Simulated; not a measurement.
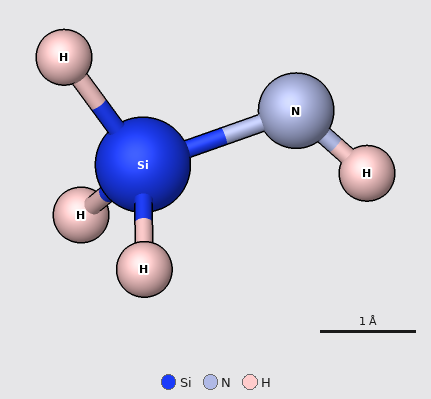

Figure 1. The structure as given in the input (ball-and-stick view, seen at a tilt). Bond lengths as drawn: H–N 1.01 Å, H–Si 1.49 Å and N–Si 1.72 Å.

Geometry relaxation, with input and output: SiNH₄

System: SiNH₄, multiplicity 2.
Method: PBE0/def2-SVP, UKS.

Figures and captions count atoms from 1; the log counts them from 0 in places.

**The input**
```yaml
crystal:
  periodic: [false, false, false]
  atoms:
    - {symbol: Si, position_ang: [-0.413010, -0.292700, -0.422350]}
    - {symbol: "N", position_ang: [0.611760, 0.348670, 0.801280]}
    - {symbol: H, position_ang: [-0.018320, -1.706330, -0.653330]}
    - {symbol: H, position_ang: [-1.813170, -0.217090, 0.068940]}
    - {symbol: H, position_ang: [-0.367930, 0.402730, -1.743970]}
    - {symbol: H, position_ang: [1.609100, 0.226510, 0.729930]}
basis:
  gaussian: {orbitals: def2-SVP}
relax: {}
hamiltonian: {xc: pbe0}
magnetization: {spin_polarized: true, initial_magnetization: 1}
```

Machine: 1 thread of AMD EPYC (Zen 5), 176 GiB of memory available, shared host.

Launched with:
```bash
dft run molecule.yaml --threads 1 --pin off --max-ram 3480MiB --events-out events.jsonl --progress --plain --runs-dir runs
```

**Log**
```
The last accepted step is kept in runs//last_step.txt (removed where the run ends without a failure and the disk answers)
Functional definition: PBE0
  name "PBE0"
  parameter a = 0.25
  parameter kappa = 0.804
  parameter beta = 0.06672455060314922
  exchange = (1 - a)*pbe_x(kappa = kappa, mu = beta*pi^2/3) + a*exact_x
  correlation = pbe_c(beta = beta)
552 factors; integrals over basis functions are off by at most 4.4e-4 eV
mean field evaluation 1: about -9418.0700 eV, gradient 2.8e1 eV
mean field evaluation 2: about -9412.1765 eV, gradient 4.3e1 eV
mean field evaluation 4: about -9421.9142 eV, gradient 8.7e-1 eV
mean field evaluation 8: about -9421.9277 eV, gradient 1.9e-2 eV
mean field evaluation 16: about -9421.9277 eV, gradient 3.4e-4 eV
mean field -9421.92766194 eV, -346.2494551643 hartree, gradient 2.7e-5 eV, S^2 0.753813; 2 other end points of the search recorded, 0 dependent functions left out
the calculation of the forces begins
reference -9421.92768418 eV, -346.2494559815 hartree; 13, 12 occupied and 39, 40 virtual orbitals, 552 factors
relax step   1: F+E_penalty+E_count = -9421.92766194 eV  Δ(F+E_penalty+E_count) = +0.000e0 eV  max|allowed force component| = 8.105e-1 eV/Å  Δτ_max = 0.0000 Å  (43 SCF iters, accepted)
these checks for a lower state are left out or cut short: starts, cluster_reference, orbital_swaps, neighbouring_geometries, increment
552 factors; integrals over basis functions are off by at most 4.7e-4 eV
mean field evaluation 32: about -9421.9782 eV, gradient 3.6e-4 eV
mean field -9421.97815524 eV, -346.2513107589 hartree, gradient 1.4e-5 eV, S^2 0.753843; 0 other end points of the search recorded, 0 dependent functions left out
the calculation of the forces begins
reference -9421.97817757 eV, -346.2513115796 hartree; 13, 12 occupied and 39, 40 virtual orbitals, 552 factors
relax step   2: F+E_penalty+E_count = -9421.97815524 eV  Δ(F+E_penalty+E_count) = -5.049e-2 eV  max|allowed force component| = 5.523e-1 eV/Å  Δτ_max = 0.0814 Å  (34 SCF iters, accepted)
these checks for a lower state are left out or cut short: starts, cluster_reference, orbital_swaps, neighbouring_geometries, increment
552 factors; integrals over basis functions are off by at most 4.9e-4 eV
mean field -9421.99339399 eV, -346.2518707726 hartree, gradient 1.4e-5 eV, S^2 0.753811; 0 other end points of the search recorded, 0 dependent functions left out
the calculation of the forces begins
reference -9421.99341626 eV, -346.2518715911 hartree; 13, 12 occupied and 39, 40 virtual orbitals, 552 factors
relax step   3: F+E_penalty+E_count = -9421.99339399 eV  Δ(F+E_penalty+E_count) = -1.524e-2 eV  max|allowed force component| = 3.975e-1 eV/Å  Δτ_max = 0.0833 Å  (35 SCF iters, accepted)
these checks for a lower state are left out or cut short: starts, cluster_reference, orbital_swaps, neighbouring_geometries, increment
552 factors; integrals over basis functions are off by at most 4.9e-4 eV
mean field -9421.99318924 eV, -346.2518632482 hartree, gradient 1.9e-5 eV, S^2 0.753734; 0 other end points of the search recorded, 0 dependent functions left out
the calculation of the forces begins
reference -9421.99321132 eV, -346.2518640596 hartree; 13, 12 occupied and 39, 40 virtual orbitals, 552 factors
relax step   4: F+E_penalty+E_count = -9421.99318924 eV  Δ(F+E_penalty+E_count) = +2.047e-4 eV  max|allowed force component| = 3.638e-1 eV/Å  Δτ_max = 0.0793 Å  (33 SCF iters, rejected (line search))
these checks for a lower state are left out or cut short: starts, cluster_reference, orbital_swaps, neighbouring_geometries, increment
552 factors; integrals over basis functions are off by at most 4.9e-4 eV
mean field -9422.00162893 eV, -346.2521734012 hartree, gradient 2.2e-5 eV, S^2 0.753774; 0 other end points of the search recorded, 0 dependent functions left out
the calculation of the forces begins
reference -9422.00165108 eV, -346.2521742150 hartree; 13, 12 occupied and 39, 40 virtual orbitals, 552 factors
relax step   5: F+E_penalty+E_count = -9422.00162893 eV  Δ(F+E_penalty+E_count) = -8.235e-3 eV  max|allowed force component| = 7.665e-2 eV/Å  Δτ_max = 0.0392 Å  (34 SCF iters, accepted)
these checks for a lower state are left out or cut short: starts, cluster_reference, orbital_swaps, neighbouring_geometries, increment
552 factors; integrals over basis functions are off by at most 4.9e-4 eV
mean field -9422.00153040 eV, -346.2521697803 hartree, gradient 2.0e-5 eV, S^2 0.753739; 0 other end points of the search recorded, 0 dependent functions left out
the calculation of the forces begins
reference -9422.00155253 eV, -346.2521705935 hartree; 13, 12 occupied and 39, 40 virtual orbitals, 552 factors
relax step   6: F+E_penalty+E_count = -9422.00153040 eV  Δ(F+E_penalty+E_count) = +9.853e-5 eV  max|allowed force component| = 7.700e-2 eV/Å  Δτ_max = 0.0176 Å  (29 SCF iters, rejected (line search))
these checks for a lower state are left out or cut short: starts, cluster_reference, orbital_swaps, neighbouring_geometries, increment
552 factors; integrals over basis functions are off by at most 4.9e-4 eV
mean field evaluation 64: about -9422.0021 eV, gradient 4.2e-4 eV
mean field -9422.00211951 eV, -346.2521914296 hartree, gradient 1.8e-5 eV, S^2 0.753760; 0 other end points of the search recorded, 0 dependent functions left out
the calculation of the forces begins
reference -9422.00214164 eV, -346.2521922427 hartree; 13, 12 occupied and 39, 40 virtual orbitals, 552 factors
relax step   7: F+E_penalty+E_count = -9422.00211951 eV  Δ(F+E_penalty+E_count) = -4.906e-4 eV  max|allowed force component| = 9.400e-3 eV/Å  Δτ_max = 0.0086 Å  (28 SCF iters, accepted)
```

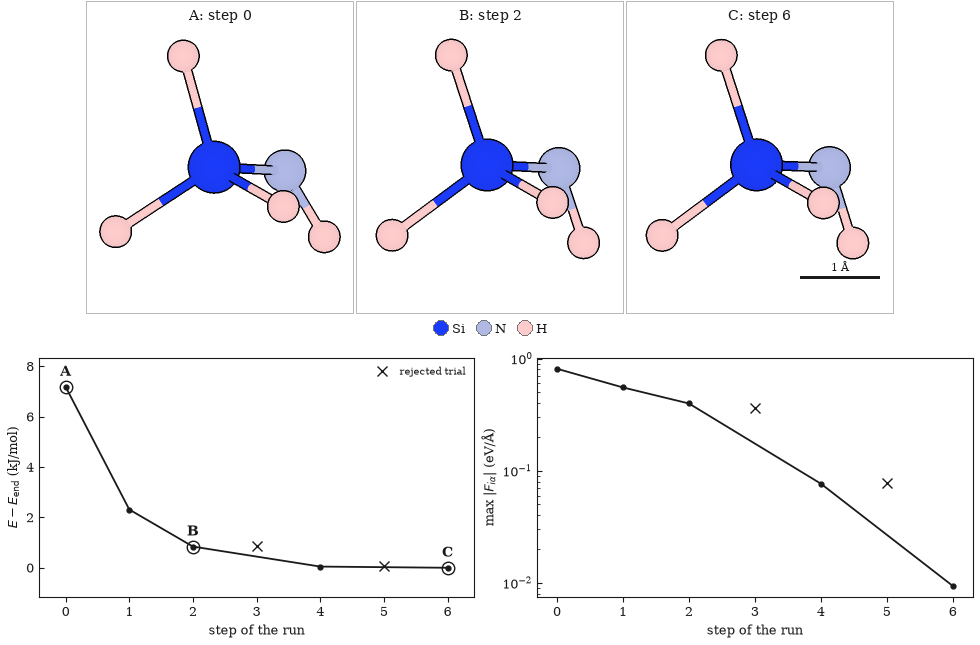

Figure 2. Frames of the relaxation (ball-and-stick view, seen at a tilt) above the curves, on which the letters mark them (the first geometry is step 0 here and step 1 in the log).

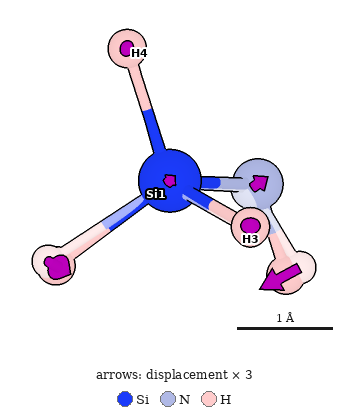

Figure 3. Start (faint) and end (solid) with the displacements as pink arrows, magnified 3 times (ball-and-stick view, seen at a tilt). The two geometries are laid on each other by the best rigid fit. H6 moves most after the best rigid fit: 0.17 Å. By element the largest moves are H 0.17 Å, N 0.07 Å, Si 0.05 Å. Distances before and after: Si1–N2 1.720 → 1.766 Å, N2–H6 1.007 → 1.029 Å, Si1–H3 1.486 → 1.500 Å. Among the angles that change: Si1–N2–H6 119.6° → 111.1°, N2–Si1–H5 116.0° → 110.5°, N2–Si1–H3 107.9° → 110.1°. After 6 geometry steps the energy has fallen by 7.18 kJ/mol. The largest force component goes from 0.81 to 0.0094 eV/Å. The line search rejected the trial steps at points 3, 5 (counted from 0) and went back. (Atoms are counted from 1 in the order of the input.)

```
552 factors; integrals over basis functions are off by at most 4.9e-4 eV
mean field -9422.00211951 eV, -346.2521914296 hartree, gradient 1.8e-5 eV, S^2 0.753760; 3 other end points of the search recorded, 0 dependent functions left out
the calculation of the forces begins
reference -9422.00214164 eV, -346.2521922427 hartree; 13, 12 occupied and 39, 40 virtual orbitals, 552 factors
Total energy: -9422.00214164 eV, -346.2521922427 hartree
Atom 0 at    -0.428684    -0.324271    -0.392227 Å, force     0.002576     0.004292    -0.000569 eV/Å
Atom 1 at     0.613987     0.330656     0.873859 Å, force    -0.000615    -0.002641     0.000197 eV/Å
Atom 2 at    -0.078766    -1.758552    -0.657271 Å, force     0.007163     0.001870     0.007567 eV/Å
Atom 3 at    -1.851236    -0.239249     0.036570 Å, force     0.001033     0.000371     0.000200 eV/Å
Atom 4 at    -0.249521     0.443082    -1.668228 Å, force    -0.000756     0.003566    -0.001063 eV/Å
Atom 5 at     1.602650     0.310125     0.587797 Å, force    -0.009400    -0.007458    -0.006331 eV/Å
Dipole moment:     0.167575    -0.086305    -0.240190 e Å
```

**Trajectory as extended XYZ (Å, eV, eV/Å), 7 frames, from step=1 to step=7**
```
6
Properties=species:S:1:pos:R:3:forces:R:3 step=1 energy=-9421.92766
Si   -0.4130   -0.2927   -0.4224   -0.5583  -0.3185  -0.3959
N     0.6118    0.3487    0.8013   -0.2582   0.6225   0.8105
H    -0.0183   -1.7063   -0.6533   -0.0311  -0.3141  -0.0900
H    -1.8132   -0.2171    0.0689   -0.0911  -0.0497  -0.0270
H    -0.3679    0.4027   -1.7440    0.1751   0.1592  -0.0324
H     1.6091    0.2265    0.7299    0.7636  -0.0995  -0.2653
6
Properties=species:S:1:pos:R:3:forces:R:3 step=2 energy=-9421.97816
Si   -0.4242   -0.3128   -0.4051   -0.2480  -0.2492  -0.3885
N     0.6141    0.3407    0.8224    0.2363   0.3271   0.5523
H    -0.0666   -1.7453   -0.6624   -0.0195  -0.0516  -0.0209
H    -1.8387   -0.2350    0.0537    0.0053   0.0012  -0.0056
H    -0.3038    0.4279   -1.7060    0.0537   0.0295   0.0490
H     1.6277    0.2863    0.6780   -0.0278  -0.0571  -0.1863
6
Properties=species:S:1:pos:R:3:forces:R:3 step=3 energy=-9421.99339
Si   -0.4293   -0.3370   -0.3942    0.0086   0.0014  -0.2034
N     0.6141    0.3229    0.8545    0.3903   0.0962   0.1692
H    -0.0996   -1.7778   -0.6712    0.0013   0.0710   0.0249
H    -1.8497   -0.2336    0.0417    0.0215  -0.0216   0.0029
H    -0.2496    0.4449   -1.6669   -0.0241  -0.0621   0.0366
H     1.6226    0.3424    0.6166   -0.3975  -0.0850  -0.0302
6
Properties=species:S:1:pos:R:3:forces:R:3 step=4 energy=-9421.99319 accepted=F
Si   -0.4110   -0.3209   -0.3921   -0.3638  -0.0545  -0.0446
N     0.6025    0.3450    0.8877    0.0969  -0.0291  -0.0819
H    -0.0787   -1.7605   -0.6573    0.0783   0.0405   0.0167
H    -1.8302   -0.2389    0.0417   -0.0718  -0.0106  -0.0311
H    -0.2539    0.4459   -1.6734    0.0712  -0.0057   0.0455
H     1.5797    0.2913    0.5738    0.1892   0.0594   0.0954
6
Properties=species:S:1:pos:R:3:forces:R:3 step=5 energy=-9422.00163
Si   -0.4303   -0.3256   -0.3917    0.0497   0.0028  -0.0206
N     0.6150    0.3309    0.8719    0.0305  -0.0035   0.0003
H    -0.0835   -1.7605   -0.6622    0.0057   0.0129   0.0206
H    -1.8525   -0.2400    0.0384    0.0065   0.0058   0.0009
H    -0.2470    0.4411   -1.6684   -0.0157   0.0025   0.0103
H     1.6069    0.3159    0.5925   -0.0767  -0.0205  -0.0116
6
Properties=species:S:1:pos:R:3:forces:R:3 step=6 energy=-9422.00153 accepted=F
Si   -0.4258   -0.3235   -0.3973   -0.0770   0.0063   0.0447
N     0.6081    0.3316    0.8732    0.0560   0.0109   0.0067
H    -0.0736   -1.7577   -0.6533    0.0109  -0.0125  -0.0160
H    -1.8444   -0.2369    0.0424   -0.0264  -0.0130  -0.0331
H    -0.2523    0.4456   -1.6722    0.0111  -0.0007  -0.0130
H     1.5964    0.3026    0.5878    0.0254   0.0089   0.0107
6
Properties=species:S:1:pos:R:3:forces:R:3 step=7 energy=-9422.00212
Si   -0.4287   -0.3243   -0.3922    0.0026   0.0043  -0.0006
N     0.6140    0.3307    0.8739   -0.0006  -0.0026   0.0002
H    -0.0788   -1.7586   -0.6573    0.0072   0.0019   0.0076
H    -1.8512   -0.2392    0.0366    0.0010   0.0004   0.0002
H    -0.2495    0.4431   -1.6682   -0.0008   0.0036  -0.0011
H     1.6026    0.3101    0.5878   -0.0094  -0.0075  -0.0063
```

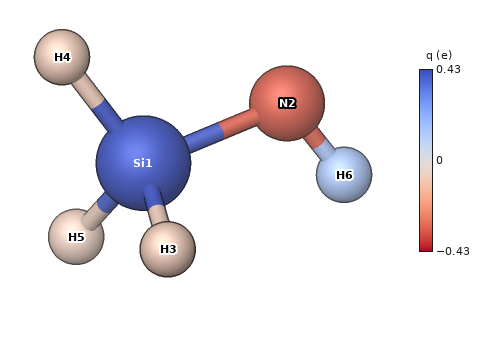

Figure 4. Mulliken charges, as the colour of each atom (ball-and-stick view, seen at a tilt; atoms are numbered from 1 in the order of the input). By element: Si +0.41, N −0.33 and H −0.07 to +0.14 e.

**Key numbers**

- outcome: converged
- total energy: −346.252192 hartree
- basis functions: 52
- largest force: 0.014 eV/Å
- ⟨S²⟩: 0.754
- SCF solution under orbital rotations: stable
- dipole moment: 1.47 D
- wall time: 6.6 s
- peak memory: 0.13 GiB
